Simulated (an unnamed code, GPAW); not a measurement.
# Geometry or basis: what sets the conductance of a Na chain with one Cu atom in line, part 2 of 4

How well does a Na chain with one Cu atom in line conduct once its atoms have relaxed, and how much do cheaper levels lose?

GPAW 26.7.0 and the unnamed code; unnamed-code plane waves; relaxation of the junction with the lead ends held; PAW set soft_1 (the session's first sound run).

So far. Step 2 (Relaxing the atoms): The relaxation lowered the energy of the cell by 0.0495 eV.

**3. Plane-wave reference (PBE)**

A plane-wave run comes first: its basis does not favour the atoms, so it serves as the reference for the orbital bases.

This step: unnamed-code plane waves; Landauer transmission by layers, zero bias; PAW set soft_1 (unnamed code).

Contents of input.yaml:

```yaml
crystal:
  lattice:
    - [9.0, 0.0, 0.0]
    - [0.0, 9.0, 0.0]
    - [0.0, 0.0, 48.3254]
  atoms:
    - { symbol: Na, position: [0.5, 0.5, 0.0341435353] }
    - { symbol: Na, position: [0.5, 0.5, 0.1024306059] }
    - { symbol: Na, position: [0.5, 0.5, 0.1707176764] }
    - { symbol: Na, position: [0.5, 0.5, 0.239004747] }
    - { symbol: Na, position: [0.5, 0.5, 0.3072918176] }
    - { symbol: Na, position: [0.4629284359, 0.4589948114, 0.3774761524] }
    - { symbol: Na, position: [0.5064595857, 0.4958503726, 0.4488618945] }
    - { symbol: Cu, position: [0.3683140095, 0.5338850753, 0.4990594447] }
    - { symbol: Na, position: [0.5049859187, 0.5033901108, 0.549506697] }
    - { symbol: Na, position: [0.4903727952, 0.4964955927, 0.6217256825] }
    - { symbol: Na, position: [0.5, 0.5, 0.6927081824] }
    - { symbol: Na, position: [0.5, 0.5, 0.760995253] }
    - { symbol: Na, position: [0.5, 0.5, 0.8292823236] }
    - { symbol: Na, position: [0.5, 0.5, 0.8975693941] }
    - { symbol: Na, position: [0.5, 0.5, 0.9658564647] }
kpoints:
  mp_grid: { grid: [1, 1, 2] }
hamiltonian:
  xc: pbe
  pseudopotentials: { kind: paw, paw: { folder: soft_1 } }
scf:
  occupations: { method: fermi_dirac, width: 0.1 }
output:
  transmission:
    leads: [[0, 1]]
    e_range: [-2, 2]
    de: 0.025
    kmesh: [1, 1]
    reduced_basis: true
  write_potential: true
  write_density: true
  volumetric_format: npy
```

Launch:

```
$ dft run input.yaml --threads 4 --pin off --max-ram 8192MiB --backend cpu --events-out ev --progress --plain --runs-dir out
```

Numbers of over 12 decimals in the logs are rounded to 6 here.

The log of the run:

```text
[...]
Crystal: 15 atoms, lattice volume = 3914.357 Å³
Basis set: ecut = 420 eV, 76509 PW (Γ)
Bands: 88, of which v1, the nominal top of the filled ones, is band 73 counted from 1 (72 counted from 0)
Symmetry: 1 space group operations
[...]
k-points: 2
[...]
SCF iter   1: F=—  HF=-27425.709217 eV  |F-HF|=—  |Δ(HF+E_count)|=         —  Δρ=3.06e-3  dr2=1.26e0  ethr=7.72e-4  ⟨swp⟩=1.0  Hψ=1196  notcnv=0
eigensolver tolerance schedule calibrated: the retry pair's looser diagonalisation under-reported the residual by θ = 0.11 (0.18/decade); ethr = c·dr2/N_el runs at the constant in force after the calibration composes with the one it found (an armed cap, an earlier calibration), c = 3.0e-2
[...]
SCF iter   2: F=—  HF=-27425.607191 eV  |F-HF|=—  |Δ(HF+E_count)|=   1.02e-1  Δρ=4.07e-3  dr2=5.72e-1  ethr=2.60e-4  ⟨swp⟩=6.5  Hψ=657  notcnv=0
[...]
SCF iter  14: F=-27425.514289 eV  HF=-27425.514289 eV  |F-HF|=1.20e-8  |Δ(HF+E_count)|=   4.84e-8  Δρ=5.73e-7  dr2=2.19e-8  ethr=2.07e-11  ⟨swp⟩=12.5  Hψ=668  notcnv=0
SCF 1 converged in 14 iterations: F = -27425.514289 eV  dr2 = 2.19e-8
[...]
transmission: 61 of 366 steps passed
transmission: 122 of 366 steps passed
[...]
transmission: 366 of 366 steps passed
WARN: The output density's exchange-correlation potential varies sharply where the density is thin. Do not read a vacuum level from v_tot or v_xc, or from such a field of the output density. On a cell that repeats whose density bears no net charge and no dipole along the vacuum's axis use v_es (v_loc + v_h of the components); under efield.dipole_correction with no amplitude use v_es + v_field, which holds any externa [...]
SCF converged after 14 iterations
Free energy (F): -27425.514289 eV
[...]
Internal energy: -27425.226418 eV  (E = F + TS)
E sigma→0 (E₀):  -27425.370353 eV
Entropy (-TS):   -0.287871 eV (-19.191 meV/atom)
Fermi energy:    -2.329249 eV
[...]
--- Band table (eV) ---
  k-point 0: bands = [... 69 lower, -2.9148, -2.7059, -2.5999, -2.2820, -2.1534, -1.7276, -1.5792, -1.0971, ... 11 higher]
  k-point 1: bands = [... 69 lower, -2.8765, -2.7708, -2.5074, -2.3964, -2.0228, -1.8764, -1.4136, -1.2590, ... 11 higher]
--- Transmission ---
  basis      : 717 plane waves across, 61 finite elements along
  points     : 1, standing for a mesh of 1 x 1
  filling    : by the input's occupations and mesh, since the crystals that have channels conduct as metals do. If one of these is a semiconductor, that mesh has misplaced its level
  energies   : 161 from -2.000000 to 2.000000 eV about the Fermi level, 0.025000 eV apart; the leads are filled to 0.000000 eV, and channels, transmission and decay are at 0.000000 eV
  crystal 0  : Na1, at the sites [0, 1], period 3.3000 Å, over 33.00 Å; its Hamiltonian steps by up to 8.4 meV
    offset         : up to 0.0000 Å between an atom of the period and one for which it stands
    filled         : 9.6 meV over the level at which it is neutral
    channels       : 1.000000e0 a spin
    conductance    : 9.5655e13 S/m² at 300 K; may be off by some 0.0 % by where its bands' edges are placed, 0.0 % from the distance to neutral
  junction   : crystal 0 to crystal 0, 0.00 to 45.03 Å
    transmission   : 4.888380e-1 a spin
    error estimate : 6.968351e-5 a spin from the reduction of the transverse basis, at the most 3.695008e-3 at 1.825000 eV
    conductance    : 4.6632e13 S/m² at 300 K (4.6633e13 on every other energy)
    error estimate : 0.0 % from the energy spacing and 0.0 % from band edges of the leads and from resonances (wavevectors taken as independent; lower de), 0.0 % from the reduction of the transverse basis, 0.2 % from the steps of its leads' Hamiltonians or their offsets (lay more layers), 0.0 % from the distance to neutral
    resistance     : 1.0990e-2 Ω µm² beyond half of each lead's own
```

Wall time 71 s (4 threads of Intel Xeon Platinum 8559C (Emerald Rapids), shared host); peak memory 3.7 GiB; 3.4 min of CPU time.

Numbers from this step:

```
free energy                                             : -27425.5143 eV
lead level                                              : 0 eV from the Fermi level
transmission at the Fermi level (one spin)              : 0.4888
open channels of the lead at the Fermi level (one spin) : 1
step of the potential along the lead                    : 8.4 meV
offset of the lead                                      : 0 Å
filling of the lead less its bulk value, in size        : 9.6 meV
conductance                                             : 0.4875 G₀
```

One spin. The transmission, zone mean by energy, zero at the Fermi level:

| energy (eV) | transmission, zone mean |
| --- | --- |
| -2.0000 | 0 |
| -1.7500 | 0 |
| -1.5000 | 0 |
| -1.2500 | 0 |
| -1.0000 | 0 |
| -0.7500 | 0.0340 |
| -0.5000 | 0.232 |
| -0.2500 | 0.432 |
| 0.0000 | 0.489 |
| 0.2500 | 0.473 |
| 0.5000 | 0.494 |
| 0.7500 | 0.537 |
| 0.8750 | 0.545 |
| 1.0000 | 0.536 |
| 1.2500 | 0.449 |
| 1.5000 | 0.237 |
| 1.7500 | 0.0517 |
| 2.0000 | 2.43 |

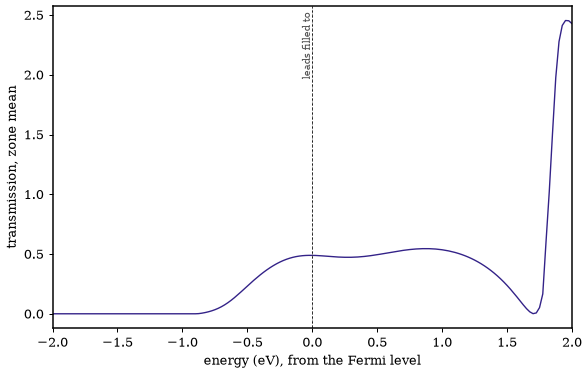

Transmission, zone mean against energy.

One spin. The open channels, zone mean by energy, zero at the Fermi level:

| energy (eV) | open channels, zone mean |
| --- | --- |
| -1.000 | 0 |
| -0.800 | 1 |
| -0.600 | 1 |
| -0.400 | 1 |
| -0.200 | 1 |
| 0.000 | 1 |
| 0.200 | 1 |
| 0.400 | 1 |
| 0.600 | 1 |
| 0.800 | 1 |
| 1.000 | 1 |
| 1.200 | 1 |
| 1.400 | 1 |
| 1.600 | 1 |
| 1.800 | 3 |
| 2.000 | 3 |

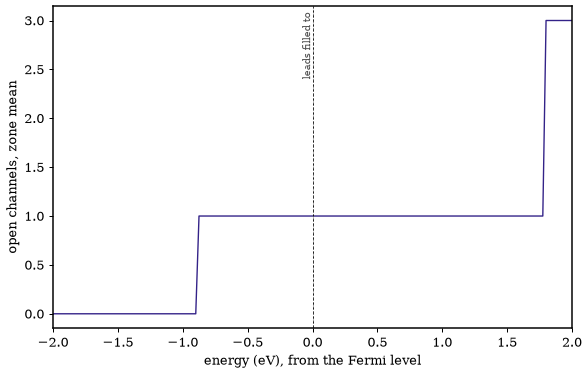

Open channels, zone mean, plotted against energy.

Crystal 0, spin -, k parallel (0, 0); distinct values, listed up to 1.5 1/Å. The Im kz of the slowest decaying states by energy, zero at the Fermi level:

| energy (eV) | decay 1 (Å⁻¹) | decay 2 (Å⁻¹) | decay 3 (Å⁻¹) | decay 4 (Å⁻¹) |
| --- | --- | --- | --- | --- |
| -2.0000 | 0.530 | 1.02 | 1.08 | 1.16 |
| -1.7500 | 0.467 | 0.982 | 1.05 | 1.13 |
| -1.5000 | 0.394 | 0.947 | 1.02 | 1.10 |
| -1.2500 | 0.304 | 0.910 | 0.99 | 1.07 |
| -1.0000 | 0.170 | 0.871 | 0.958 | 1.04 |
| -0.7500 | 0.831 | 0.924 | 1.01 | 1.15 |
| -0.5000 | 0.789 | 0.889 | 0.976 | 1.13 |
| -0.2500 | 0.745 | 0.853 | 0.942 | 1.10 |
| 0.0000 | 0.697 | 0.814 | 0.907 | 1.07 |
| 0.2500 | 0.647 | 0.774 | 0.870 | 1.03 |
| 0.5000 | 0.592 | 0.732 | 0.831 | 1.00 |
| 0.7500 | 0.531 | 0.686 | 0.791 | 0.969 |
| 1.0000 | 0.462 | 0.638 | 0.748 | 0.935 |
| 1.2500 | 0.382 | 0.585 | 0.703 | 0.899 |
| 1.5000 | 0.279 | 0.527 | 0.655 | 0.862 |
| 1.7500 | 0.0974 | 0.461 | 0.602 | 0.823 |
| 2.0000 | 0.384 | 0.545 | 0.782 | 0.860 |

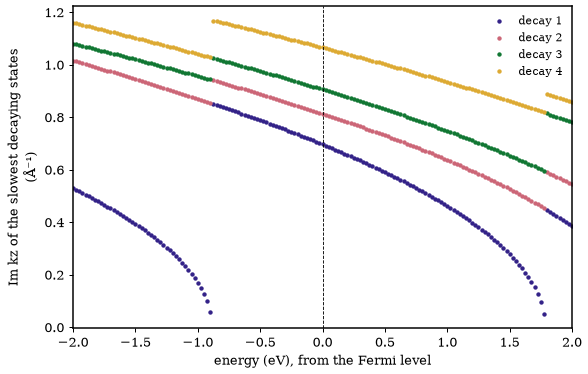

Im kz of the slowest decaying states against energy.

Crystal 0, spin -, k parallel (0, 0). Table of Re kz of states that move upwards by energy, zero at the Fermi level:

| energy (eV) | channel 1 (Å⁻¹) | channel 2 (Å⁻¹) | channel 3 (Å⁻¹) |
| --- | --- | --- | --- |
| -1.000 | - | - | - |
| -0.500 | 0.315 | - | - |
| 0.000 | 0.479 | - | - |
| 0.500 | 0.601 | - | - |
| 1.000 | 0.704 | - | - |
| 1.500 | 0.797 | - | - |
| 2.000 | 0.242 | 0.242 | 0.892 |

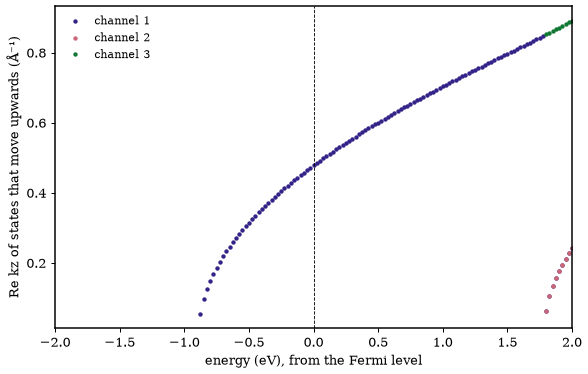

Re kz of states that move upwards against energy.

The electrostatic potential energy of an electron (with the applied field's), less the Fermi level, planar mean oscillates, so the rows of the table below give means over windows of 3.28 Å about each position, cut where the curve ends. Its maxima inside the range that stand out by 2 % of the span (Å: eV): 3.3: 2.91, 6.6: 2.91, 9.8: 2.90, 13.1: 2.91, 16.6: 2.93, 19.8: 2.90, 23.1: 2.92, 25.2: 2.93, 28.3: 2.93, 31.8: 2.95, 35.2: 2.91, 38.5: 2.90, 41.8: 2.91, 45.0: 2.91. Its first 14 minima: 1.6: 1.39, 4.9: 1.39, 8.2: 1.39, 11.5: 1.42, 14.9: 1.38, 18.2: 1.44, 21.6: 1.33, 24.2: 1.69, 26.5: 1.33, 30.0: 1.46, 33.4: 1.38, 36.8: 1.42, 40.1: 1.39, 43.4: 1.39.

Electrostatic potential energy of an electron (with the applied field's), less the Fermi level, planar mean against z; means over each step:

| z (Å) | electrostatic potential energy of an electron (with the applied field's), less the Fermi level, planar mean (eV) |
| --- | --- |
| 1.64 | 2.40 |
| 4.92 | 2.41 |
| 8.20 | 2.40 |
| 11.48 | 2.42 |
| 14.76 | 2.39 |
| 18.04 | 2.43 |
| 21.32 | 2.37 |
| 24.60 | 2.43 |
| 27.88 | 2.44 |
| 31.16 | 2.46 |
| 34.44 | 2.40 |
| 37.72 | 2.41 |
| 41.00 | 2.41 |
| 44.28 | 2.41 |
| 47.56 | 2.22 |

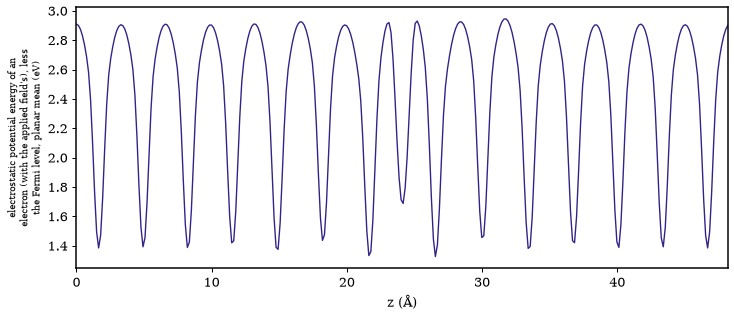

Electrostatic potential energy of an electron (with the applied field's), less the Fermi level, planar mean against z.

The valence density, planar mean oscillates, so the rows of the table below give means over windows of 3.28 Å about each position, cut where the curve ends. Its first 14 maxima inside the range that stand out by 2 % of the span (Å: e/Å³): 1.6: 0.147, 4.9: 0.147, 8.2: 0.145, 11.5: 0.144, 14.9: 0.143, 18.2: 0.146, 21.6: 0.143, 24.2: 0.338, 26.5: 0.147, 30.0: 0.144, 33.4: 0.143, 36.8: 0.143, 40.1: 0.145, 43.4: 0.147. Its minima: 3.4: 0.00432, 6.7: 0.00436, 9.8: 0.00430, 13.4: 0.00439, 16.4: 0.00404, 20.4: 0.00375, 22.7: 0.00697, 25.7: 0.00700, 27.9: 0.00372, 31.9: 0.00399, 34.9: 0.00439, 38.5: 0.00430, 41.6: 0.00436, 44.9: 0.00432.

The valence density, planar mean by z; means over each step:

| z (Å) | valence density, planar mean (e/Å³) |
| --- | --- |
| 1.64 | 0.0338 |
| 4.92 | 0.0339 |
| 8.20 | 0.0338 |
| 11.48 | 0.0339 |
| 14.76 | 0.0337 |
| 18.04 | 0.0339 |
| 21.32 | 0.0337 |
| 24.60 | 0.0777 |
| 27.88 | 0.0305 |
| 31.16 | 0.0331 |
| 34.44 | 0.0338 |
| 37.72 | 0.0338 |
| 41.00 | 0.0338 |
| 44.28 | 0.0338 |
| 47.56 | 0.0470 |

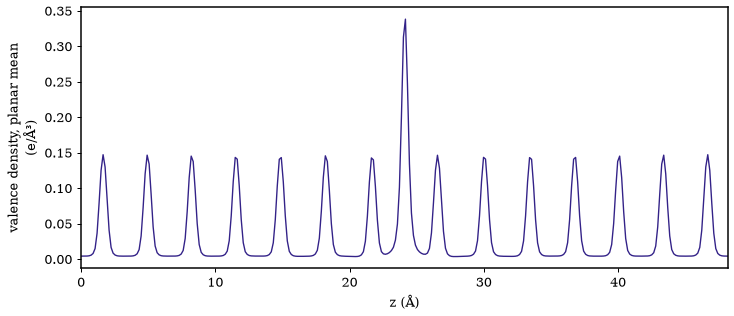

Valence density, planar mean, plotted against z.

T at the Fermi level is 0.489 of 1 open channels a spin.

**4. Double-zeta polarised basis**

Localised orbitals split the wire into layers that couple to their neighbours alone, which is what the Green's function method needs; double zeta with polarisation is the usual level for numbers.

This step: GPAW LCAO, PAW setups; Landauer transmission from Green's functions with principal layers (ASE), zero bias (GPAW 26.7.0).

Contents of run.py:

```python
import json
import numpy as np
from ase import Atoms
from ase.transport.calculators import TransportCalculator
from gpaw import GPAW, FermiDirac
from gpaw.lcao.tools import get_lcao_hamiltonian
from scipy.linalg import eigh

# The junction with lead layers at both ends, along the third cell vector
device = Atoms(
    ['Na', 'Na', 'Na', 'Na', 'Na', 'Na', 'Na', 'Cu', 'Na', 'Na', 'Na', 'Na', 'Na', 'Na', 'Na'],
    positions=[
        [4.50000, 4.50000, 1.65000],
        [4.50000, 4.50000, 4.95000],
        [4.50000, 4.50000, 8.25000],
        [4.50000, 4.50000, 11.55000],
        [4.50000, 4.50000, 14.85000],
        [4.16636, 4.13095, 18.24169],
        [4.55814, 4.46265, 21.69143],
        [3.31483, 4.80497, 24.11725],
        [4.54487, 4.53051, 26.55513],
        [4.41336, 4.46846, 30.04514],
        [4.50000, 4.50000, 33.47540],
        [4.50000, 4.50000, 36.77540],
        [4.50000, 4.50000, 40.07540],
        [4.50000, 4.50000, 43.37540],
        [4.50000, 4.50000, 46.67540]],
    cell=[[9.0, 0.0, 0.0], [0.0, 9.0, 0.0], [0.0, 0.0, 48.3254]],
    pbc=True)

# One principal layer of the lead: the first 4 atoms of the device
lead = Atoms(
    ['Na', 'Na', 'Na', 'Na'],
    positions=[
        [4.50000, 4.50000, 1.65000],
        [4.50000, 4.50000, 4.95000],
        [4.50000, 4.50000, 8.25000],
        [4.50000, 4.50000, 11.55000]],
    cell=[[9.0, 0.0, 0.0], [0.0, 9.0, 0.0], [0.0, 0.0, 13.2]],
    pbc=True)

settings = dict(mode='lcao', basis='dzp', xc='PBE', h=0.2,
                occupations=FermiDirac(0.1), maxiter=250,
                mixer=dict(beta=0.1, nmaxold=8, weight=100.0),
                convergence=dict(density=0.0001))
energies = np.arange(-2, 2 + 1e-9, 0.025)
eta = 0.0001
n1, n2 = 1, 1
# k and -k transmit alike, so half of the mesh across the current serves
mesh = [(i, j) for i in range(n1) for j in range(n2) if (i, j) <= (-i % n1, -j % n2)]
weights = np.array([1 if (i, j) == (-i % n1, -j % n2) else 2 for i, j in mesh]) / (n1 * n2)

# [... helper functions left out ...]
fermi_lead = ground_state(lead, (1, 1, 9), 'lead.txt')
fermi_device = ground_state(device, (1, 1, 2), 'device.txt')
# [... loop over the mesh left out, but for ...]
        # Shift the lead onto the potential of the device's first layer
        shift = ((H[:, 0, 0] - H0[:, 0, 0]) / S0[0, 0]).real.mean()
# [...]
kT = 8.617333e-5 * 300
bias = [0.1, 0.2, 0.5, 1.0, 1.5, 2.0]
# [... integrals and printing left out ...]
```

Launch:

```
$ OMP_NUM_THREADS=1 OPENBLAS_NUM_THREADS=1 python run.py
```

The log of the run:

```text
basis functions: device 253, principal layer 68
Fermi level: lead -2.4844 eV, device -2.4660 eV; lead shifted by -0.0004 eV
largest coupling past the next layer 4.16e-12 eV, largest misfit of the first layer 0.050 eV
  E-E_F (eV)   T (one spin)  channels
    -2.000    6.3152e-11    0.0000
    -1.975    6.2410e-11    0.0000
    -1.950    6.1548e-11    0.0000
    -1.925    6.0523e-11    0.0000
    -1.900    5.9264e-11    0.0000
    -1.875    5.7656e-11    0.0000
    -1.850    5.5489e-11    0.0000
    -1.825    5.2346e-11    0.0000
    -1.800    4.7257e-11    0.0000
    -1.775    3.7423e-11    0.0000
    -1.750    1.3982e-11    0.0000
    -1.725    3.5591e-10    0.0000
    -1.700    1.1588e-10    0.0000
    -1.675    9.2117e-11    0.0000
    -1.650    8.3242e-11    0.0000
    -1.625    7.8523e-11    0.0000
[...]
1.825    9.4847e-01    3.0000
     1.850    1.2393e+00    3.0000
     1.875    1.5420e+00    3.0000
     1.900    1.8359e+00    3.0000
     1.925    2.0925e+00    3.0000
     1.950    2.2916e+00    3.0000
     1.975    2.4281e+00    3.0000
     2.000    2.5076e+00    3.0000
conductance at 300 K: 0.52156 G0 a cell; thermopower 0.6129 uV/K
current from the zero-bias T(E) at 0.1 V: 4.0358 uA
current from the zero-bias T(E) at 0.2 V: 8.04 uA
current from the zero-bias T(E) at 0.5 V: 19.576 uA
current from the zero-bias T(E) at 1.0 V: 36.01 uA
current from the zero-bias T(E) at 1.5 V: 48.27 uA
current from the zero-bias T(E) at 2.0 V: 58.448 uA
```

This step gave:

```yaml
conductance: 0.5216 G₀
largest_coupling_past_the_next_principal_layer: 4.16e-12 eV
largest_misfit_of_the_first_principal_layer: 0.05018 eV
shift_that_aligns_the_lead: -4.18e-4 eV
basis_functions_of_the_junction: 253
basis_functions_of_a_principal_layer: 68
transmission_at_the_fermi_level_one_spin: 0.5235
```

One spin. Transmission, zone mean against energy, zero at the Fermi level:

| energy (eV) | transmission, zone mean |
| --- | --- |
| -2.0000 | 6.3e-11 |
| -1.7500 | 1.4e-11 |
| -1.5000 | 6.9e-11 |
| -1.2500 | 6.1e-11 |
| -1.0000 | 8.3e-11 |
| -0.7500 | 0.0449 |
| -0.5000 | 0.250 |
| -0.2500 | 0.464 |
| 0.0000 | 0.523 |
| 0.2500 | 0.488 |
| 0.5000 | 0.486 |
| 0.7500 | 0.509 |
| 1.0000 | 0.491 |
| 1.2500 | 0.396 |
| 1.5000 | 0.191 |
| 1.7500 | 0.0638 |
| 2.0000 | 2.51 |

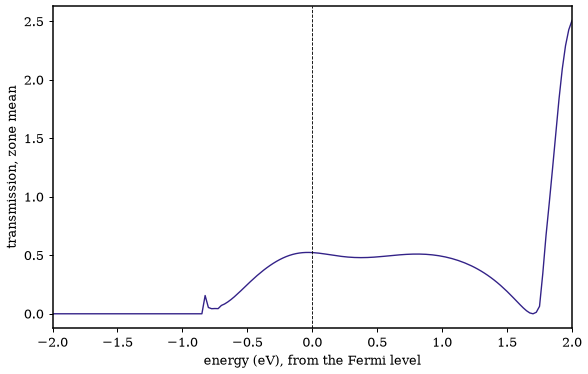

Transmission, zone mean, plotted against energy.

Crossings of the lead's bands, unfolded to its shortest repeat. Open channels, zone mean against energy, zero at the Fermi level:

(Unchanged from step 3.)

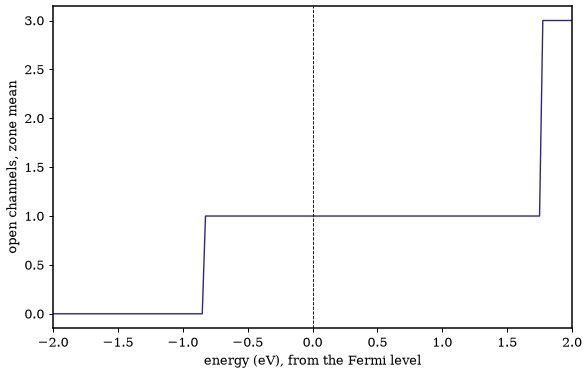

Open channels, zone mean, plotted against energy.

Not self-consistent under bias; the bias window is split evenly. The current through one cell, from the zero-bias transmission by bias:

| bias (V) | current through one cell, from the zero-bias transmission (μA) |
| --- | --- |
| 0.100 | 4.04 |
| 0.200 | 8.04 |
| 0.500 | 19.6 |
| 1.000 | 36.0 |
| 1.500 | 48.3 |
| 2.000 | 58.4 |

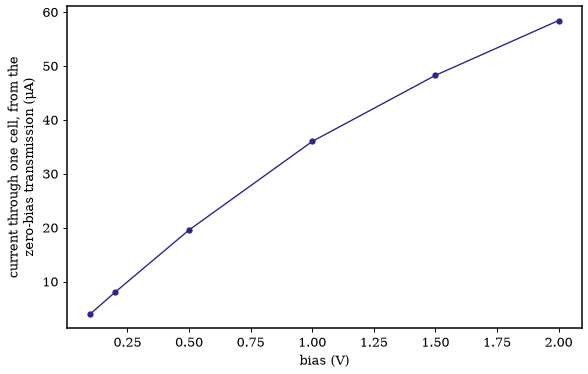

Current through one cell, from the zero-bias transmission, plotted against bias.

The transmission of the three most open eigenchannels by energy, zero at the Fermi level:

| energy (eV) | channel 1 | channel 2 | channel 3 |
| --- | --- | --- | --- |
| -1.0000 | 8.1e-11 | 2.5e-12 | 0 |
| -0.7500 | 0.0449 | 4.7e-11 | 0 |
| -0.5000 | 0.250 | 3.6e-11 | 0 |
| -0.2500 | 0.464 | 4.0e-11 | 0 |
| 0.0000 | 0.523 | 3.8e-11 | 0 |
| 0.2500 | 0.488 | 3.4e-11 | 0 |
| 0.5000 | 0.486 | 2.9e-11 | 0 |
| 0.7500 | 0.509 | 2.4e-11 | 0 |
| 1.0000 | 0.491 | 1.9e-11 | 0 |
| 1.2500 | 0.396 | 1.4e-11 | 0 |
| 1.5000 | 0.191 | 9.0e-12 | 0 |
| 1.7500 | 0.0638 | 7.4e-9 | 1.8e-10 |
| 2.0000 | 0.982 | 0.883 | 0.643 |

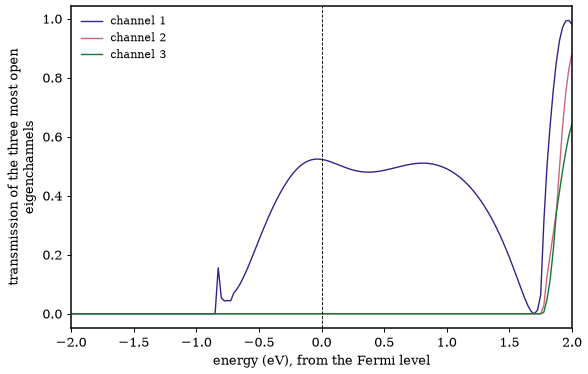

Transmission of the three most open eigenchannels against energy.

At the Fermi level T is 0.523 against 0.489 in plane waves. Couplings past the next layer reach 4.2e-12 eV, small enough to drop; the matrix elements of the cell's first layer differ from the bulk lead's by up to 0.050 eV. That layer keeps its own values in the calculation, and only beyond it is the lead taken as perfect. The Fermi levels of lead and junction count from different zeros of potential, one for each periodic cell; with both set to zero, the small remaining shift is what aligns them. By hand: G = 0.5216 × 77.48 μS = 40.4 μS, a resistance of 24.7 kΩ; at 0.1 V a linear junction would pass 4.04 μA, and the integral over the bias window gives 4.04 μA.

[end of part 2 of 4]

[Logs are printed without paths, hosts, clocks, repeated set-up lines and the standing remarks that a program may print on its own settings, such as how far it seeks lower states.]

[Hosts, paths, dates, database ids (printed as entryN), source tags and the programs' standing remarks are cut or masked in the printed files.]
